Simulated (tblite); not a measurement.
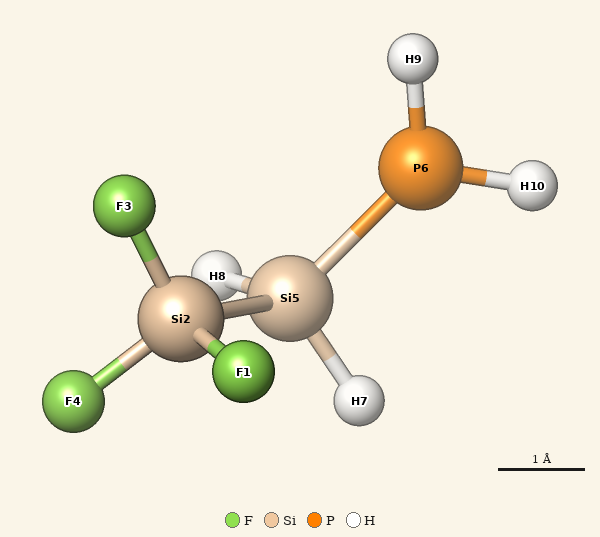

**Figure 1.** The input geometry (ball-and-stick view, seen at a tilt; atoms are numbered from 1 in the order of the input). Bond lengths as drawn: F–Si 1.59 Å, H–P 1.35 Å, H–Si 1.46 to 1.47 Å, P–Si 2.17 Å and Si–Si 2.28 Å.

Saddle-point search, with input and output: Si2PH4F3

The run: saddle-point search of Si2PH4F3. Method and program: GFN2-xTB saddle search (eigenvector following) and harmonic vibrations, gas phase (tblite 0.8.0).

Input file
```
{"job": {"xc": "GFN2-xTB", "basis": "xTB", "kind": "saddle"}, "charge": 0, "multiplicity": 1}
F     -1.980331     0.839033     1.512795
Si    -1.680745     0.197394     0.089839
F     -1.968595     1.407237    -0.901281
F     -2.962578    -0.721400    -0.123896
Si     0.329527    -0.860400    -0.130047
P      2.005706     0.519174    -0.075838
H      0.612223    -1.716718     1.023056
H      0.343217    -1.676736    -1.358336
H      2.225319     1.655287    -0.766613
H      3.076256     0.357129     0.730320
```

The first line tells a small driver script what to run in tblite; the rest is the geometry in Å.

Run on 1 CPU thread, shared host.

Command:
```bash
OMP_NUM_THREADS=1 python <driver script> task.json out
```

The program's output
```
step      E/eV     max force
  0    -608.24503   0.0483
  1    -608.25239   0.0796
  2    -608.25806   0.2049
  3    -608.25529   0.0542
  4    -608.25911   0.0626
  5    -608.26284   0.0758
  6    -608.26633   0.0551
  7    -608.27076   0.1004
  8    -608.26822   0.0356
  9    -608.27081   0.0433
 10    -608.27330   0.0514
 11    -608.27562   0.0387
 12    -608.27857   0.0644
 13    -608.28123   0.0770
 14    -608.28279   0.1555
 15    -608.28231   0.0515
 16    -608.28374   0.0326
 17    -608.28542   0.0436
 18    -608.28687   0.0509
 19    -608.28807   0.0503
 20    -608.28914   0.1044
 21    -608.28871   0.0262
 22    -608.28936   0.0291
 23    -608.28983   0.0330
 24    -608.29015   0.0260
 25    -608.29027   0.0611
 26    -608.29029   0.0116
 27    -608.29040   0.0171
 28    -608.29049   0.0212
 29    -608.29059   0.0217
 30    -608.29069   0.0206
 31    -608.29082   0.0206
 32    -608.29087   0.0511
 33    -608.29090   0.0064
 34    -608.29097   0.0215
 35    -608.29094   0.0032
lowest wavenumbers (cm-1): -745.2 5.8 74.4 116.3 134.9 147.1
```

Trajectory as extended XYZ (Å, eV, eV/Å), 12 frames, from step=0 to step=35
```
10
Properties=species:S:1:pos:R:3:forces:R:3 step=0 energy=-608.24503
F    -1.9803    0.8390    1.5128   -0.0190   0.0150   0.0020
Si   -1.6807    0.1974    0.0898    0.0090   0.0230   0.0020
F    -1.9686    1.4072   -0.9013   -0.0040   0.0110  -0.0110
F    -2.9626   -0.7214   -0.1239    0.0360  -0.0170  -0.0130
Si    0.3295   -0.8604   -0.1300    0.0090  -0.0210  -0.0010
P     2.0057    0.5192   -0.0758   -0.0020  -0.0070   0.0440
H     0.6122   -1.7167    1.0231    0.0170  -0.0040   0.0220
H     0.3432   -1.6767   -1.3583   -0.0270  -0.0080  -0.0110
H     2.2253    1.6553   -0.7666   -0.0150   0.0210   0.0110
H     3.0763    0.3571    0.7303   -0.0050  -0.0140  -0.0460
10
Properties=species:S:1:pos:R:3:forces:R:3 step=3 energy=-608.25529
F    -2.0060    0.8893    1.4883    0.0000  -0.0030  -0.0230
Si   -1.6706    0.2149    0.0881   -0.0190   0.0150   0.0000
F    -1.9823    1.3910   -0.9368    0.0090  -0.0130   0.0090
F    -2.9181   -0.7529   -0.1156    0.0270   0.0150  -0.0020
Si    0.3296   -0.8596   -0.1173    0.0060  -0.0080   0.0030
P     2.0082    0.5158   -0.0745    0.0270   0.0270   0.0080
H     0.6121   -1.7210    1.0335    0.0000  -0.0030   0.0090
H     0.3192   -1.6830   -1.3438   -0.0060  -0.0070   0.0050
H     2.1801    1.7158   -0.6686   -0.0210  -0.0250   0.0410
H     3.1278    0.2897    0.6466   -0.0230   0.0020  -0.0490
10
Properties=species:S:1:pos:R:3:forces:R:3 step=6 energy=-608.26633
F    -2.0484    0.8429    1.4908    0.0040  -0.0020  -0.0190
Si   -1.6537    0.2246    0.0804   -0.0170   0.0030  -0.0030
F    -1.9120    1.4447   -0.9067    0.0090  -0.0120   0.0080
F    -2.8943   -0.7262   -0.2197    0.0190   0.0180   0.0000
Si    0.3322   -0.8777   -0.0765    0.0040  -0.0040   0.0030
P     1.9928    0.5189   -0.0946    0.0320   0.0140   0.0070
H     0.6017   -1.7104    1.0998   -0.0050  -0.0020   0.0040
H     0.3154   -1.7485   -1.2713    0.0010  -0.0030   0.0100
H     2.0830    1.7702   -0.5931   -0.0160  -0.0210   0.0340
H     3.1832    0.2614    0.4909   -0.0320   0.0090  -0.0440
10
Properties=species:S:1:pos:R:3:forces:R:3 step=9 energy=-608.27081
F    -2.0644    0.8185    1.4915    0.0030  -0.0010  -0.0140
Si   -1.6458    0.2271    0.0766   -0.0120   0.0030  -0.0040
F    -1.8767    1.4692   -0.8893    0.0080  -0.0100   0.0060
F    -2.8860   -0.7085   -0.2680    0.0140   0.0140   0.0000
Si    0.3338   -0.8870   -0.0575    0.0030  -0.0030   0.0030
P     1.9847    0.5197   -0.1023    0.0230   0.0090   0.0060
H     0.5932   -1.7072    1.1305   -0.0050  -0.0020   0.0040
H     0.3191   -1.7767   -1.2382    0.0020  -0.0040   0.0080
H     2.0388    1.7875   -0.5619   -0.0140  -0.0120   0.0270
H     3.2033    0.2575    0.4185   -0.0230   0.0070  -0.0360
10
Properties=species:S:1:pos:R:3:forces:R:3 step=12 energy=-608.27857
F    -2.0958    0.7682    1.4915    0.0050  -0.0040  -0.0240
Si   -1.6303    0.2312    0.0691   -0.0270   0.0060  -0.0070
F    -1.8068    1.5168   -0.8506    0.0070  -0.0220   0.0150
F    -2.8683   -0.6709   -0.3634    0.0270   0.0240   0.0060
Si    0.3371   -0.9054   -0.0195    0.0050  -0.0030   0.0020
P     1.9685    0.5203   -0.1169    0.0420   0.0080   0.0090
H     0.5730   -1.7008    1.1917   -0.0060  -0.0010   0.0020
H     0.3306   -1.8297   -1.1729    0.0030   0.0000   0.0090
H     1.9560    1.8146   -0.5019   -0.0080  -0.0230   0.0260
H     3.2360    0.2557    0.2729   -0.0490   0.0150  -0.0390
10
Properties=species:S:1:pos:R:3:forces:R:3 step=15 energy=-608.28231
F    -2.1137    0.7422    1.4891    0.0070  -0.0060  -0.0310
Si   -1.6225    0.2330    0.0648   -0.0340   0.0060  -0.0030
F    -1.7734    1.5395   -0.8296    0.0060  -0.0230   0.0160
F    -2.8563   -0.6522   -0.4124    0.0290   0.0270   0.0090
Si    0.3391   -0.9135    0.0012    0.0050  -0.0030   0.0030
P     1.9601    0.5212   -0.1241    0.0350  -0.0100   0.0140
H     0.5594   -1.6956    1.2250   -0.0040   0.0010   0.0000
H     0.3402   -1.8546   -1.1377    0.0030   0.0010   0.0080
H     1.9195    1.8265   -0.4645   -0.0080  -0.0040   0.0160
H     3.2479    0.2536    0.1880   -0.0390   0.0130  -0.0310
10
Properties=species:S:1:pos:R:3:forces:R:3 step=19 energy=-608.28807
F    -2.1599    0.6748    1.4826    0.0060  -0.0040  -0.0260
Si   -1.6062    0.2350    0.0579   -0.0320   0.0070  -0.0070
F    -1.6919    1.5919   -0.7676    0.0020  -0.0260   0.0160
F    -2.8282   -0.5990   -0.5288    0.0280   0.0230   0.0120
Si    0.3433   -0.9320    0.0484    0.0040  -0.0010   0.0010
P     1.9445    0.5163   -0.1415    0.0380  -0.0020   0.0090
H     0.5336   -1.6821    1.2992   -0.0020   0.0020  -0.0010
H     0.3611   -1.9075   -1.0586    0.0010   0.0020   0.0050
H     1.8393    1.8372   -0.4020    0.0000  -0.0130   0.0100
H     3.2645    0.2655    0.0103   -0.0450   0.0120  -0.0190
10
Properties=species:S:1:pos:R:3:forces:R:3 step=22 energy=-608.28936
F    -2.1793    0.6512    1.4781    0.0030  -0.0020  -0.0130
Si   -1.6020    0.2352    0.0559   -0.0150   0.0030  -0.0030
F    -1.6673    1.6077   -0.7445    0.0010  -0.0120   0.0070
F    -2.8164   -0.5814   -0.5683    0.0140   0.0110   0.0050
Si    0.3447   -0.9363    0.0651    0.0020  -0.0010   0.0010
P     1.9408    0.5139   -0.1481    0.0220   0.0000   0.0030
H     0.5249   -1.6747    1.3250   -0.0020   0.0010   0.0000
H     0.3695   -1.9226   -1.0309    0.0010   0.0000   0.0030
H     1.8188    1.8389   -0.3781    0.0000  -0.0080   0.0060
H     3.2662    0.2681   -0.0543   -0.0260   0.0070  -0.0110
10
Properties=species:S:1:pos:R:3:forces:R:3 step=25 energy=-608.29027
F    -2.2299    0.5843    1.4717    0.0170  -0.0100  -0.0500
Si   -1.5972    0.2351    0.0536   -0.0560   0.0200  -0.0010
F    -1.6242    1.6468   -0.6798   -0.0040  -0.0430   0.0250
F    -2.7891   -0.5431   -0.6596    0.0430   0.0340   0.0270
Si    0.3471   -0.9396    0.0986    0.0050  -0.0020   0.0000
P     1.9360    0.5098   -0.1668   -0.0170  -0.0150   0.0040
H     0.5139   -1.6481    1.3788    0.0000   0.0030  -0.0030
H     0.3835   -1.9518   -0.9715    0.0000   0.0030   0.0030
H     1.7964    1.8385   -0.3562   -0.0040   0.0170  -0.0030
H     3.2637    0.2682   -0.1689    0.0160  -0.0060  -0.0010
10
Properties=species:S:1:pos:R:3:forces:R:3 step=28 energy=-608.29049
F    -2.2447    0.5634    1.4698    0.0060  -0.0040  -0.0180
Si   -1.5971    0.2350    0.0545   -0.0190   0.0080   0.0000
F    -1.6172    1.6566   -0.6580   -0.0010  -0.0160   0.0090
F    -2.7807   -0.5318   -0.6818    0.0150   0.0120   0.0090
Si    0.3475   -0.9389    0.1050    0.0020  -0.0010   0.0000
P     1.9354    0.5089   -0.1730   -0.0030  -0.0010   0.0000
H     0.5154   -1.6393    1.3896    0.0000   0.0010  -0.0010
H     0.3833   -1.9577   -0.9586    0.0000   0.0010   0.0010
H     1.7947    1.8378   -0.3657    0.0000   0.0000  -0.0010
H     3.2635    0.2661   -0.1818    0.0010  -0.0010   0.0000
10
Properties=species:S:1:pos:R:3:forces:R:3 step=31 energy=-608.29082
F    -2.2985    0.4798    1.4647    0.0070  -0.0030  -0.0180
Si   -1.5966    0.2350    0.0584   -0.0190   0.0080   0.0000
F    -1.5917    1.6957   -0.5705   -0.0020  -0.0160   0.0080
F    -2.7501   -0.4862   -0.7663    0.0140   0.0110   0.0100
Si    0.3489   -0.9365    0.1266    0.0020  -0.0010   0.0000
P     1.9336    0.5053   -0.1972   -0.0020   0.0000   0.0000
H     0.5246   -1.6048    1.4271    0.0000   0.0010  -0.0010
H     0.3788   -1.9811   -0.9117    0.0000   0.0010   0.0010
H     1.7891    1.8291   -0.4197    0.0000  -0.0020   0.0000
H     3.2619    0.2637   -0.2114    0.0000   0.0000   0.0000
10
Properties=species:S:1:pos:R:3:forces:R:3 step=35 energy=-608.29094
F    -2.3178    0.4499    1.4604   -0.0010   0.0000   0.0030
Si   -1.5964    0.2351    0.0597    0.0030  -0.0010   0.0000
F    -1.5841    1.7081   -0.5382    0.0000   0.0030   0.0000
F    -2.7378   -0.4685   -0.7953   -0.0020  -0.0010  -0.0020
Si    0.3495   -0.9353    0.1345    0.0000   0.0000   0.0000
P     1.9330    0.5038   -0.2058    0.0000   0.0000   0.0000
H     0.5277   -1.5920    1.4405    0.0000   0.0000   0.0000
H     0.3775   -1.9891   -0.8945    0.0000   0.0000   0.0000
H     1.7873    1.8258   -0.4380    0.0000   0.0000   0.0000
H     3.2612    0.2622   -0.2232    0.0000   0.0000   0.0000
```

Summary

- outcome: converged
- total energy: −608.2909 eV
- point group: C1
- wall time: 4.8 s
- peak memory: 0.19 GiB

Hardware: one thread of Arm Neoverse V1. The machine was shared with other jobs.
